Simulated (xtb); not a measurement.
**BSiH4: energy and gradient calculation**

The run: energy and gradient calculation of BSiH4, multiplicity 2, SMILES B[SiH2]. Method and program: GFN0-xTB (xtb 6.7.1).

A bond length was changed on purpose from its optimised value.

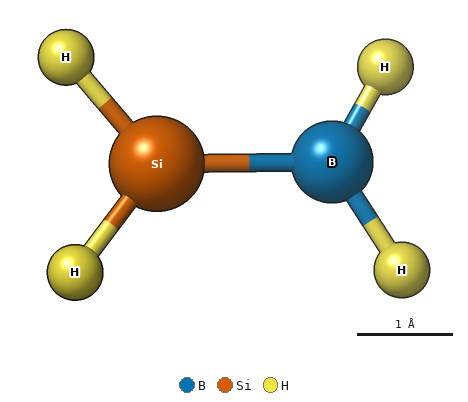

Fig. 1: The structure (ball-and-stick view, seen at a tilt).

Input (mol.coord):
```
$coord
      0.199201699975     -1.810565497265      0.000782346616  b
      0.214546276107      1.717118540402     -0.389691762516  si
     -1.381333105318     -2.956022987707      1.655967003010  h
      1.561958797488     -3.110564790179     -1.184434981488  h
      1.771094787700      3.284400696383     -2.083075342793  h
     -1.334575611816      3.622737261736      0.920871099435  h
$end
```

Hardware: 1 thread of Arm Neoverse V2, 128 GiB of memory available, shared host.

Launched with:
```bash
xtb mol.coord --grad --gfn0 --uhf 1 | tee out.txt
```

Log:
```
* xtb version 6.7.1
   ID    Z sym.   atoms
    1    5 b      1
    2   14 si     2
    3    1 h      3-6

           -------------------------------------------------
          |                Calculation Setup                |
           -------------------------------------------------

          program call               : xtb mol.coord --grad --gfn0 --uhf 1
          coordinate file            : mol.coord
          omp threads                :                     1

########################################################################
[WARNING] Please study the warnings concerning your input carefully
-1- prog_main_parseArguments: The use of '--gfn0' is discouraged, please use '--gfn 0' next time
########################################################################

           -------------------------------------------------
          |                 G F N 0 - x T B                 |
           -------------------------------------------------

      * Hamiltonian:
        H0-scaling (s, p, d)           2.000000    2.486800    2.270000
        zeta-weighting                 1.000000
      * Dispersion:
        s8                             2.850000
        a1                             0.800000
        a2                             4.600000
        s9                             0.000000
      * Repulsion:
        kExp                           1.500000
        rExp                           1.000000
      * Coulomb:
        alpha                          0.000000
        third order                    atomic
        anisotropic                    false
      * Polar bond correction:
        rad-shift                      0.053700
        strength                      -0.012900
        en-exp                         3.484700
        en-scale                       0.509700

          ...................................................
          :                      SETUP                      :
          :.................................................:
          :  # basis functions                  22          :
          :  # atomic orbitals                  21          :
          :  # shells                           13          :
          :  # electrons                        11          :
          :  electronic temp.          300.0000000     K    :
          :  accuracy                    1.0000000          :
          :  -> integral cutoff          0.2500000E+02      :
          :  -> integral neglect         0.1000000E-07      :
          ...................................................
  Checking positiv definite overlap ...  done.

         #    Occupation            Energy/Eh            Energy/eV
      -------------------------------------------------------------
         1        2.0000           -0.6019540             -16.3800
         2        2.0000           -0.5200841             -14.1522
         3        2.0000           -0.4811083             -13.0916
         4        2.0000           -0.4719416             -12.8422
         5        2.0000           -0.4081806             -11.1072
         6        1.0000           -0.3205738              -8.7233 (HOMO)
         7                         -0.2619581              -7.1282 (LUMO)
         8                         -0.2282149              -6.2100
         9                         -0.1886917              -5.1346
        10                         -0.1697588              -4.6194
        11                         -0.1090825              -2.9683
       ...                                ...                  ...
        21                          1.0495114              28.5587
      -------------------------------------------------------------
                  HL-Gap            0.0586157 Eh            1.5950 eV
             Fermi-level            0.0000000 Eh            0.0000 eV

 EHT (total)                   0 d,  0 h,  0 min,  0.001 sec
 EHT setup                      ...        0 min,  0.000 sec (  2.505%)
 Coordination number            ...        0 min,  0.000 sec (  1.809%)
 EEQ model density              ...        0 min,  0.000 sec (  1.777%)
 D4 Dispersion                  ...        0 min,  0.000 sec (  6.953%)
 Integral evaluation            ...        0 min,  0.000 sec ( 21.156%)
 Cholesky factorization         ...        0 min,  0.000 sec (  2.043%)
 Zeroth order Hamiltonian       ...        0 min,  0.000 sec ( 16.215%)
 Gradient calculation           ...        0 min,  0.000 sec ( 35.304%)

         :::::::::::::::::::::::::::::::::::::::::::::::::::::
         ::                     SUMMARY                     ::
         :::::::::::::::::::::::::::::::::::::::::::::::::::::
         :: total energy              -5.264062579878 Eh    ::
         :: gradient norm              0.041719555314 Eh/a0 ::
         :: HOMO-LUMO gap              1.595014397746 eV    ::
         ::.................................................::
         :: H0 energy                 -5.287110827108 Eh    ::
         :: repulsion energy           0.059103916512 Eh    ::
         :: electrostat energy        -0.035212261169 Eh    ::
         :: -> Gsolv                   0.000000000000 Eh    ::
         ::    -> Gsasa                0.000000000000 Eh    ::
         ::    -> Gshift               0.000000000000 Eh    ::
         :: dispersion energy         -0.000843408113 Eh    ::
         :: short-range corr.          0.000000000000 Eh    ::
         :: add. restraining           0.000000000000 Eh    ::
         :: total charge              -0.000000000000 e     ::
         :::::::::::::::::::::::::::::::::::::::::::::::::::::

           -------------------------------------------------
          |                Property Printout                |
           -------------------------------------------------

    * Orbital Energies and Occupations

         #    Occupation            Energy/Eh            Energy/eV
      -------------------------------------------------------------
         1        2.0000           -0.6019540             -16.3800
         2        2.0000           -0.5200841             -14.1522
         3        2.0000           -0.4811083             -13.0916
         4        2.0000           -0.4719416             -12.8422
         5        2.0000           -0.4081806             -11.1072
         6        1.0000           -0.3205738              -8.7233 (HOMO)
         7                         -0.2619581              -7.1282 (LUMO)
         8                         -0.2282149              -6.2100
         9                         -0.1886917              -5.1346
        10                         -0.1697588              -4.6194
        11                         -0.1090825              -2.9683
        12                         -0.1043404              -2.8392
        13                         -0.0991048              -2.6968
        14                         -0.0958841              -2.6091
        15                         -0.0369442              -1.0053
        16                          0.0077678               0.2114
        17                          0.0211904               0.5766
       ...                                ...                  ...
        21                          1.0495114              28.5587
      -------------------------------------------------------------
                  HL-Gap            0.0586157 Eh            1.5950 eV
             Fermi-level            0.0000000 Eh            0.0000 eV

     #   Z          covCN         q      C6AA      α(0)
     1   5          2.620    -0.237    45.114    11.043
     2  14          2.783     0.435   202.054    30.464
     3   1          0.733     0.025     2.779     2.636
     4   1          0.936     0.042     2.426     2.435
     5   1          0.916    -0.133     6.861     4.097
     6   1          0.916    -0.132     6.827     4.087

 Mol. C6AA /au·bohr⁶  :        850.551204
 Mol. C8AA /au·bohr⁸  :      36370.256446
 Mol. α(0) /au        :         54.761972

Wiberg/Mayer (AO) data.
largest (>0.10) Wiberg bond orders for each atom

 ---------------------------------------------------------------------------
     #   Z sym  total        # sym  WBO       # sym  WBO       # sym  WBO
 ---------------------------------------------------------------------------
     1   5      3.032 --     2      1.338     4      0.848     3      0.785
     2  14      3.258 --     1      1.338     5      0.900     6      0.900
     3   1      0.848 --     1      0.785
     4   1      0.900 --     1      0.848
     5   1      0.935 --     2      0.900
     6   1      0.935 --     2      0.900
 ---------------------------------------------------------------------------

Topologies differ in total number of bonds
Writing topology from bond orders to xtbtopo.mol

 dipole moment from electron density (au)
     X       Y       Z
   0.1683  -0.0017  -0.1604  total (Debye):    0.591

           -------------------------------------------------
          | TOTAL ENERGY               -5.264062579878 Eh   |
          | GRADIENT NORM               0.041719555314 Eh/α |
          | HOMO-LUMO GAP               1.595014397746 eV   |
           -------------------------------------------------

------------------------------------------------------------------------
------------------------------------------------------------------------
 total:
 *  cpu-time:     0 d,  0 h,  0 min,  0.007 sec
 * ratio c/w:     0.998 speedup
 SCF:
 *  cpu-time:     0 d,  0 h,  0 min,  0.001 sec
 * ratio c/w:     0.998 speedup
```

Standard error:
```
normal termination of xtb
```

Results in brief:

| quantity | value |
| --- | --- |
| outcome | converged |
| electrons treated | 11 |
| total energy | −5.264063 hartree |
| dispersion energy | −0.000843 hartree |
| basis functions | 22 |
| largest force | 1.549 eV/Å |
| dipole moment | 0.59 D |
| peak memory | 0.072 GiB |
